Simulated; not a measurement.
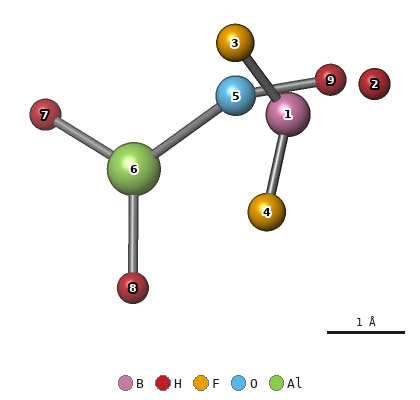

**Figure 1.** The input geometry (ball-and-stick view, seen at a tilt; atoms are numbered from 1 in the order of the input). Sticks mark near contacts.

Run report: AlBH₄OF₂, geometry relaxation

- system: AlBH₄OF₂
- method: RKS PBE0/def2-SVP

The input holds or restrains some coordinates. It belongs to a series of runs on one base structure; here: pulled along the bonds that form and break, towards end B. Figures and captions count atoms from 1; the log counts them from 0 in places.

The input:
```yaml
crystal:
  periodic: [false, false, false]
  atoms:
    - { symbol: B, position_ang: [0.0, 0.0, 0.0] }
    - { symbol: H, position_ang: [0.0, 0.0, 1.54] }
    - { symbol: F, position_ang: [1.1431, 0.0, -0.66] }
    - { symbol: F, position_ang: [-1.1431, 0.0, -0.66] }
    - { symbol: O, position_ang: [0.0715, -1.6212, 0.5392] }
    - { symbol: Al, position_ang: [-0.7444, -2.995, -0.2453] }
    - { symbol: H, position_ang: [0.0056, -4.3518, -0.419] }
    - { symbol: H, position_ang: [-2.2093, -2.8421, -0.7592] }
    - { symbol: H, position_ang: [0.0379, -0.8605, 1.537] }
basis:
  gaussian: { orbitals: def2-SVP }
hamiltonian:
  xc: pbe0
relax:
  f_tol: 0.15
  max_steps: 25
  restrain:
    - { distance: [0, 4], at: 1.41, k: 30.0 }
    - { distance: [8, 1], at: 0.66, k: 30.0 }
    - { distance: [0, 1], at: 2.39, k: 30.0 }
    - { distance: [8, 4], at: 2.21, k: 30.0 }
```

Run on 2 threads of Arm Neoverse V1, 24 GiB of memory available, shared host.

Run as:
```bash
dft run input.yaml --threads 2 --pin off --max-ram 3072MiB --backend cpu --events-out ev --progress --plain --runs-dir out
```

Log:
```
The last accepted step is kept in [file] (removed where the run ends without a failure and the disk answers)
Engine: dft, aarch64-unknown-linux-gnu
Functional definition: PBE0
  parameter a = 0.25
  parameter kappa = 0.804
  parameter beta = 0.06672455060314922
  exchange = (1 - a)*pbe_x(kappa = kappa, mu = beta*pi^2/3) + a*exact_x
  correlation = pbe_c(beta = beta)
975 factors; integrals over basis functions are off by at most 4.8e-4 eV
mean field evaluation 1: about -14794.7497 eV, gradient 5.8e1 eV
mean field evaluation 2: about -14776.0948 eV, gradient 1.1e2 eV
mean field evaluation 4: about -14800.4569 eV, gradient 6.3e0 eV
mean field evaluation 8: about -14800.5771 eV, gradient 8.1e-2 eV
mean field evaluation 16: about -14800.5771 eV, gradient 1.3e-5 eV
mean field -14800.57714341 eV, -543.9111778289 hartree, gradient 1.3e-5 eV, S^2 0.000000; 0 other end points of the search recorded, 0 dependent functions left out
the calculation of the forces begins
reference -14800.57717495 eV, -543.9111789879 hartree; 24, 24 occupied and 70, 70 virtual orbitals, 975 factors
relax step   1: F+E_penalty+E_count = -14800.57714341 eV  Δ(F+E_penalty+E_count) = +0.000e0 eV  max|allowed force component| = 5.503e0 eV/Å  E_restraint = 26.47177925 eV  max|allowed force component, restraints' pulls added| = 2.542e1 eV/Å  Δτ_max = 0.0000 Å  (27 SCF iters, accepted)
  distance B 0 - O 4 = 1.7100 Å
  distance H 8 - H 1 = 0.8613 Å
  distance B 0 - H 1 = 1.5400 Å
  distance H 8 - O 4 = 1.2551 Å
these checks for a lower state are left out or cut short: starts, cluster_reference, orbital_swaps, neighbouring_geometries, increment
975 factors; integrals over basis functions are off by at most 8.1e-4 eV
mean field -14801.31062569 eV, -543.9381328055 hartree, gradient 1.8e-5 eV, S^2 0.000000; 0 other end points of the search recorded, 0 dependent functions left out
[... from here on the field's lines of each further geometry are left out, up to the last ...]
relax step   2: F+E_penalty+E_count = -14801.31062569 eV  Δ(F+E_penalty+E_count) = -7.335e-1 eV  max|allowed force component| = 7.558e0 eV/Å  E_restraint = 11.77194856 eV  max|allowed force component, restraints' pulls added| = 1.894e1 eV/Å  Δτ_max = 0.1992 Å  (36 SCF iters, accepted)
relax step   3: F+E_penalty+E_count = -14802.75393899 eV  Δ(F+E_penalty+E_count) = -1.443e0 eV  max|allowed force component| = 6.204e0 eV/Å  E_restraint = 3.08060424 eV  max|allowed force component, restraints' pulls added| = 9.913e0 eV/Å  Δτ_max = 0.1991 Å  (35 SCF iters, accepted)
relax step   4: F+E_penalty+E_count = -14803.67314971 eV  Δ(F+E_penalty+E_count) = -9.192e-1 eV  max|allowed force component| = 2.398e0 eV/Å  E_restraint = 0.23440495 eV  max|allowed force component, restraints' pulls added| = 2.521e0 eV/Å  Δτ_max = 0.1947 Å  (35 SCF iters, accepted)
relax step   5: F+E_penalty+E_count = -14803.85353862 eV  Δ(F+E_penalty+E_count) = -1.804e-1 eV  max|allowed force component| = 2.956e0 eV/Å  E_restraint = 0.08446057 eV  max|allowed force component, restraints' pulls added| = 2.338e0 eV/Å  Δτ_max = 0.1929 Å  (27 SCF iters, accepted)
relax step   6: F+E_penalty+E_count = -14803.93688049 eV  Δ(F+E_penalty+E_count) = -8.334e-2 eV  max|allowed force component| = 1.409e0 eV/Å  E_restraint = 0.10283156 eV  max|allowed force component, restraints' pulls added| = 1.024e0 eV/Å  Δτ_max = 0.1058 Å  (28 SCF iters, accepted)
relax step   7: F+E_penalty+E_count = -14804.02433385 eV  Δ(F+E_penalty+E_count) = -8.745e-2 eV  max|allowed force component| = 1.481e0 eV/Å  E_restraint = 0.09409158 eV  max|allowed force component, restraints' pulls added| = 4.530e-1 eV/Å  Δτ_max = 0.1999 Å  (28 SCF iters, accepted)
relax step   8: F+E_penalty+E_count = -14804.03393060 eV  Δ(F+E_penalty+E_count) = -9.597e-3 eV  max|allowed force component| = 1.661e0 eV/Å  E_restraint = 0.07752014 eV  max|allowed force component, restraints' pulls added| = 7.489e-2 eV/Å  Δτ_max = 0.2000 Å  (30 SCF iters, accepted)
relax step   9: F+E_penalty+E_count = -14804.04150578 eV  Δ(F+E_penalty+E_count) = -7.575e-3 eV  max|allowed force component| = 1.679e0 eV/Å  E_restraint = 0.08315206 eV  max|allowed force component, restraints' pulls added| = 4.361e-1 eV/Å  Δτ_max = 0.1917 Å  (29 SCF iters, accepted)
relax step  10: F+E_penalty+E_count = -14804.05852195 eV  Δ(F+E_penalty+E_count) = -1.702e-2 eV  max|allowed force component| = 1.648e0 eV/Å  E_restraint = 0.07940923 eV  max|allowed force component, restraints' pulls added| = 6.496e-2 eV/Å  Δτ_max = 0.2000 Å  (28 SCF iters, accepted)
relax step  11: F+E_penalty+E_count = -14804.06681013 eV  Δ(F+E_penalty+E_count) = -8.288e-3 eV  max|allowed force component| = 1.614e0 eV/Å  E_restraint = 0.08263249 eV  max|allowed force component, restraints' pulls added| = 1.705e-1 eV/Å  Δτ_max = 0.1969 Å  (29 SCF iters, accepted)
relax step  12: F+E_penalty+E_count = -14804.06680849 eV  Δ(F+E_penalty+E_count) = +1.642e-6 eV  max|allowed force component| = 1.637e0 eV/Å  E_restraint = 0.08004777 eV  max|allowed force component, restraints' pulls added| = 1.751e-1 eV/Å  Δτ_max = 0.0744 Å  (30 SCF iters, accepted)
relax step  13: F+E_penalty+E_count = -14804.08214632 eV  Δ(F+E_penalty+E_count) = -1.534e-2 eV  max|allowed force component| = 1.657e0 eV/Å  E_restraint = 0.08253429 eV  max|allowed force component, restraints' pulls added| = 1.402e-1 eV/Å  Δτ_max = 0.1664 Å  (27 SCF iters, accepted)
relax step  14: F+E_penalty+E_count = -14804.10174604 eV  Δ(F+E_penalty+E_count) = -1.960e-2 eV  max|allowed force component| = 1.282e0 eV/Å  E_restraint = 0.10289886 eV  max|allowed force component, restraints' pulls added| = 6.106e-1 eV/Å  Δτ_max = 0.1920 Å  (29 SCF iters, rejected (line search))
the calculation of the forces begins
reference -14804.08768858 eV, -544.0401879844 hartree; 24, 24 occupied and 70, 70 virtual orbitals, 975 factors
relax step  15: F+E_penalty+E_count = -14804.08765760 eV  Δ(F+E_penalty+E_count) = -5.511e-3 eV  max|allowed force component| = 1.587e0 eV/Å  E_restraint = 0.08389981 eV  max|allowed force component, restraints' pulls added| = 9.317e-2 eV/Å  Δτ_max = 0.0958 Å  (29 SCF iters, accepted)
  distance B 0 - O 4 = 1.3663 Å
  distance H 8 - H 1 = 0.7197 Å
  distance B 0 - H 1 = 2.3938 Å
  distance H 8 - O 4 = 2.2202 Å
975 factors; integrals over basis functions are off by at most 5.5e-4 eV
mean field evaluation 128: about -14804.0877 eV, gradient 2.6e-2 eV
```

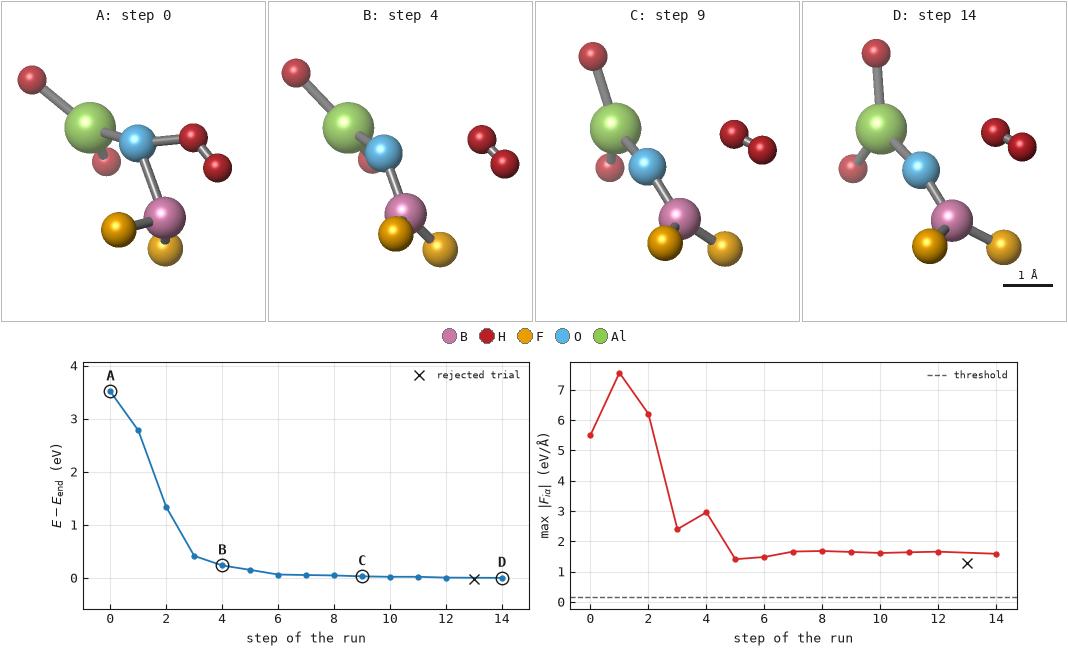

**Figure 2.** Frames of the restrained relaxation (ball-and-stick view, seen at a tilt) above the curves, on which the letters mark them (the first geometry is step 0 here and step 1 in the log).

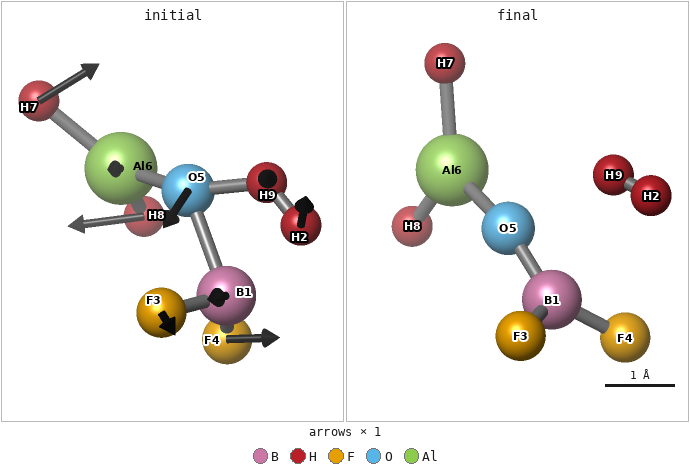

**Figure 3.** Before (left) and after (right) the restrained relaxation, at one scale (ball-and-stick view, seen at a tilt). The black arrows give the displacements, at true length. The atom that moves furthest after the best rigid fit is H8 (1.14 Å). Largest moves by element: H 1.14 Å, F 0.83 Å, O 0.80 Å, B 0.43 Å, Al 0.30 Å. Among the contacts that change: O5–H9 1.255 → 2.220 Å, B1–O5 1.710 → 1.366 Å, H2–H9 0.861 → 0.720 Å, O5–Al6 1.780 → 1.712 Å. Among the angles that change: B1–O5–Al6 125.0° → 157.9°, F3–B1–O5 97.0° → 121.2°, F4–B1–O5 101.2° → 121.4°. After 14 geometry steps the energy has fallen by 3.511 eV. The largest force component goes from 5.5 to 1.6 eV/Å. The line search rejected the trial step at point 13 (counted from 0) and went back. (Atoms are counted from 1 in the order of the input.)

```
mean field -14804.08765760 eV, -544.0401868458 hartree, gradient 1.6e-5 eV, S^2 0.000000; 1 other end points of the search recorded, 0 dependent functions left out
the calculation of the forces begins
reference -14804.08768858 eV, -544.0401879844 hartree; 24, 24 occupied and 70, 70 virtual orbitals, 975 factors
Total energy: -14804.08768858 eV, -544.0401879844 hartree
Atom 0 at    -0.164096    -0.248991    -0.311272 Å, force    -0.170969    -1.254547     0.013985 eV/Å
Atom 1 at     0.450412    -0.056492     1.994337 Å, force     0.086787     1.587289     0.725271 eV/Å
Atom 2 at     0.945395     0.327050    -0.744013 Å, force    -0.027801    -0.031589     0.014195 eV/Å
Atom 3 at    -1.199800     0.539247    -0.056956 Å, force     0.066736    -0.051105    -0.012188 eV/Å
Atom 4 at    -0.254706    -1.606280    -0.183658 Å, force    -0.018933     1.201722    -0.394477 eV/Å
Atom 5 at    -0.854251    -3.187821    -0.449653 Å, force     0.002107     0.013879     0.000709 eV/Å
Atom 6 at    -0.388582    -4.289614     0.578809 Å, force    -0.004326     0.002441     0.002983 eV/Å
Atom 7 at    -1.804854    -3.419545    -1.691400 Å, force     0.020219    -0.002049     0.004738 eV/Å
Atom 8 at     0.431783    -0.728153     1.736505 Å, force     0.046180    -1.466041    -0.355216 eV/Å
Dipole moment:    -0.093436    -0.386754     0.015741 e Å
```

Trajectory as extended XYZ (Å, eV, eV/Å), 12 of the 15 frames kept, from step=1 to step=15:
```
9
Properties=species:S:1:pos:R:3:forces:R:3 step=1 energy=-14800.57714
B     0.0000    0.0000    0.0000    0.4748  -5.5035   1.4750
H     0.0000    0.0000    1.5400   -0.1370   4.3986  -0.5501
F     1.1431    0.0000   -0.6600    0.3657   2.0532   0.0157
F    -1.1431    0.0000   -0.6600   -0.5209   1.7536   0.0901
O     0.0715   -1.6212    0.5392   -0.6603  -0.6792   0.1894
Al   -0.7444   -2.9950   -0.2453    0.4373   0.7448   0.4401
H     0.0056   -4.3518   -0.4190    0.2750  -0.2391   0.0739
H    -2.2093   -2.8421   -0.7592   -0.3201   0.1077  -0.0675
H     0.0379   -0.8605    1.5370    0.0855  -2.6361  -1.6667
9
Properties=species:S:1:pos:R:3:forces:R:3 step=2 energy=-14801.31063
B     0.0048   -0.1275   -0.1075    0.3481  -7.5582   0.1800
H    -0.0002    0.0282    1.7372   -0.0626   1.9471   0.4820
F     1.1640    0.0271   -0.6903    0.1768   2.2771   0.2244
F    -1.1618    0.0222   -0.6864   -0.1469   1.9805   0.3737
O     0.0798   -1.6556    0.4003   -0.4407   1.5412  -0.9100
Al   -0.7547   -3.0137   -0.2586    0.2896   0.3648  -0.0295
H     0.0100   -4.3573   -0.4185    0.2357  -0.3968   0.1156
H    -2.2157   -2.8410   -0.7609   -0.4754   0.0320  -0.0916
H     0.0351   -0.7529    1.6574    0.0754  -0.1877  -0.3446
9
Properties=species:S:1:pos:R:3:forces:R:3 step=4 energy=-14803.67315
B     0.0200   -0.4385   -0.3481    0.3711  -0.8707  -0.3874
H    -0.0039    0.1163    1.9513   -0.1211   2.3981   0.3455
F     1.1826    0.1177   -0.6774   -0.7695   0.7641   0.0496
F    -1.1671    0.0909   -0.6604    0.8561   0.3899   0.1771
O     0.0962   -1.6930    0.1311    0.5646   1.0691   0.1878
Al   -0.7722   -3.0491   -0.2874   -0.7914  -1.3795  -0.6778
H     0.0191   -4.3804   -0.4111    0.1632  -0.3749   0.1713
H    -2.2411   -2.8444   -0.7628   -0.3973  -0.0362   0.0100
H     0.0278   -0.5901    1.9374    0.1243  -1.9599   0.1239
9
Properties=species:S:1:pos:R:3:forces:R:3 step=5 energy=-14803.85354
B     0.0445   -0.4469   -0.3769    0.9029  -2.9555   1.8782
H    -0.0195    0.2398    1.9291   -0.1715   1.3259   0.2520
F     1.1366    0.2245   -0.5425    1.2724   0.6735  -0.4802
F    -1.0678    0.1734   -0.5171   -1.9618   0.8970  -0.5582
O     0.1064   -1.7673    0.0636   -0.0328   1.5966  -1.2611
Al   -0.7932   -3.1492   -0.4083   -0.1430  -0.3329   0.1322
H    -0.0053   -4.5160   -0.3884   -0.0326  -0.0287  -0.0018
H    -2.3177   -2.9484   -0.7727   -0.0100  -0.0448  -0.0709
H     0.0773   -0.4804    1.8859    0.1765  -1.1310   0.1097
9
Properties=species:S:1:pos:R:3:forces:R:3 step=6 energy=-14803.93688
B     0.0514   -0.4255   -0.2894    0.3987  -1.3022  -0.9879
H    -0.0059    0.2232    2.0188   -0.1432   1.4088   0.2876
F     1.1544    0.2322   -0.6465   -0.2508  -0.0738   0.5757
F    -1.0961    0.1696   -0.6024    0.0187  -0.0019   0.4692
O     0.1181   -1.7527    0.0584   -0.1379   1.3007  -0.3789
Al   -0.7923   -3.1429   -0.4078   -0.0926  -0.1715   0.0910
H    -0.0179   -4.5213   -0.3778   -0.0106   0.0569   0.0174
H    -2.3186   -2.9612   -0.7910    0.0636  -0.0055  -0.0204
H     0.0683   -0.4920    1.9104    0.1541  -1.2116  -0.0537
9
Properties=species:S:1:pos:R:3:forces:R:3 step=7 energy=-14804.02433
B     0.0107   -0.3823   -0.3295   -0.0236  -0.9780  -0.0076
H     0.0498    0.1591    2.0041   -0.3133   1.4813   0.5424
F     1.1375    0.2745   -0.4947    0.3912   0.1613  -0.0318
F    -1.0999    0.3137   -0.5243   -0.1917  -0.1304   0.0838
O     0.0230   -1.7194   -0.0664   -0.1401   0.8438  -0.4345
Al   -0.8220   -3.1828   -0.3940   -0.1304  -0.0892  -0.1051
H    -0.0221   -4.5292   -0.1781   -0.0123   0.0694   0.0599
H    -2.3128   -3.0888   -0.9356    0.1030  -0.0091   0.0522
H     0.1971   -0.5153    1.7911    0.3172  -1.3492  -0.1592
9
Properties=species:S:1:pos:R:3:forces:R:3 step=9 energy=-14804.04151
B    -0.0204   -0.3052   -0.3742   -0.1727  -1.3087   0.1714
H     0.1739    0.0082    2.0015   -0.1396   1.6794   0.6488
F     1.1069    0.3577   -0.5738   -0.1751  -0.0360  -0.0283
F    -1.1607    0.3814   -0.3872    0.2889  -0.0474  -0.0261
O    -0.0178   -1.6647   -0.1938   -0.0457   1.1498  -0.5108
Al   -0.8373   -3.1643   -0.4139    0.1422  -0.1190   0.1363
H    -0.0901   -4.4397    0.1971   -0.1620   0.2296  -0.1178
H    -2.2284   -3.1683   -1.1732    0.0783  -0.0174   0.0068
H     0.2352   -0.6756    1.7902    0.1858  -1.5303  -0.2803
9
Properties=species:S:1:pos:R:3:forces:R:3 step=10 energy=-14804.05852
B    -0.0527   -0.3073   -0.3520    0.0229  -1.2558   0.0317
H     0.2241   -0.0009    2.0058   -0.1640   1.6479   0.7046
F     1.0475    0.3611   -0.6504    0.0006  -0.0126  -0.0078
F    -1.1785    0.3864   -0.2637   -0.0155  -0.0069   0.0001
O    -0.0299   -1.6661   -0.1946   -0.1059   1.1507  -0.3980
Al   -0.8387   -3.1662   -0.4160    0.0650  -0.0236   0.0166
H    -0.1905   -4.4056    0.3176   -0.0294   0.0251   0.0010
H    -2.1191   -3.1988   -1.3379   -0.0178  -0.0104  -0.0262
H     0.2991   -0.6733    1.7639    0.2440  -1.5143  -0.3219
9
Properties=species:S:1:pos:R:3:forces:R:3 step=11 energy=-14804.06681
B    -0.0933   -0.2920   -0.3411    0.0816  -1.1849  -0.0828
H     0.2963   -0.0353    2.0102   -0.1938   1.6135   0.7292
F     0.9905    0.3818   -0.6928   -0.0792  -0.0411   0.0470
F    -1.2163    0.3998   -0.1942    0.0648  -0.0747   0.0254
O    -0.0572   -1.6519   -0.2025   -0.1687   1.1836  -0.3636
Al   -0.8376   -3.1643   -0.4302   -0.0863  -0.1466   0.0052
H    -0.2923   -4.3603    0.4666   -0.0748   0.1368  -0.1223
H    -2.0180   -3.2468   -1.4999    0.1705  -0.0113   0.1209
H     0.3893   -0.7016    1.7566    0.2859  -1.4753  -0.3590
9
Properties=species:S:1:pos:R:3:forces:R:3 step=12 energy=-14804.06681
B    -0.1089   -0.2884   -0.3438    0.1645  -1.1855   0.1234
H     0.3298   -0.0329    1.9965   -0.1630   1.6372   0.7161
F     0.9781    0.3842   -0.6928   -0.1751  -0.0742  -0.0003
F    -1.2275    0.4036   -0.1687    0.0734  -0.0499  -0.0528
O    -0.0738   -1.6475   -0.1936   -0.1937   1.2091  -0.4309
Al   -0.8538   -3.1598   -0.4187    0.0066  -0.1677  -0.1005
H    -0.3252   -4.3510    0.4858   -0.0712   0.1053  -0.0452
H    -1.9687   -3.2733   -1.5489    0.0964   0.0181   0.1240
H     0.4113   -0.7055    1.7569    0.2622  -1.4924  -0.3338
9
Properties=species:S:1:pos:R:3:forces:R:3 step=14 energy=-14804.10175 accepted=F
B    -0.1871   -0.2423   -0.2996   -0.2527  -1.1998   0.0066
H     0.5166   -0.0536    1.9918    0.1815   1.2821   0.5964
F     0.9291    0.3142   -0.7466   -0.1105  -0.0680   0.0455
F    -1.2052    0.5675   -0.0257    0.1907  -0.1492  -0.0453
O    -0.3060   -1.5993   -0.1797   -0.0048   1.2479  -0.3968
Al   -0.8598   -3.1966   -0.4604   -0.0243   0.0276  -0.0347
H    -0.4213   -4.2694    0.6152   -0.0296   0.0206  -0.0481
H    -1.7459   -3.4630   -1.7542    0.0967   0.0189   0.1204
H     0.4409   -0.7281    1.7320   -0.0470  -1.1801  -0.2439
9
Properties=species:S:1:pos:R:3:forces:R:3 step=15 energy=-14804.08766
B    -0.1641   -0.2490   -0.3113   -0.1710  -1.2545   0.0140
H     0.4504   -0.0565    1.9943    0.0868   1.5873   0.7253
F     0.9454    0.3271   -0.7440   -0.0278  -0.0316   0.0142
F    -1.1998    0.5392   -0.0570    0.0667  -0.0511  -0.0122
O    -0.2547   -1.6063   -0.1837   -0.0189   1.2017  -0.3945
Al   -0.8543   -3.1878   -0.4497    0.0021   0.0139   0.0007
H    -0.3886   -4.2896    0.5788   -0.0043   0.0024   0.0030
H    -1.8049   -3.4195   -1.6914    0.0202  -0.0020   0.0047
H     0.4318   -0.7282    1.7365    0.0462  -1.4660  -0.3552
```

Results in brief:

```json
{"quantity": "outcome", "value": "converged under the restraints of the input"}
{"quantity": "total energy", "value": "−14804.0877 eV"}
{"quantity": "mean-field energy", "value": "−14804.0877 eV"}
{"quantity": "largest force (length of the vector) at the end, held atoms and coordinates included", "value": "1.747 eV/Å"}
{"quantity": "wall time", "value": "34 s (CPU time 66 s)"}
{"quantity": "peak memory", "value": "0.19 GiB"}
```
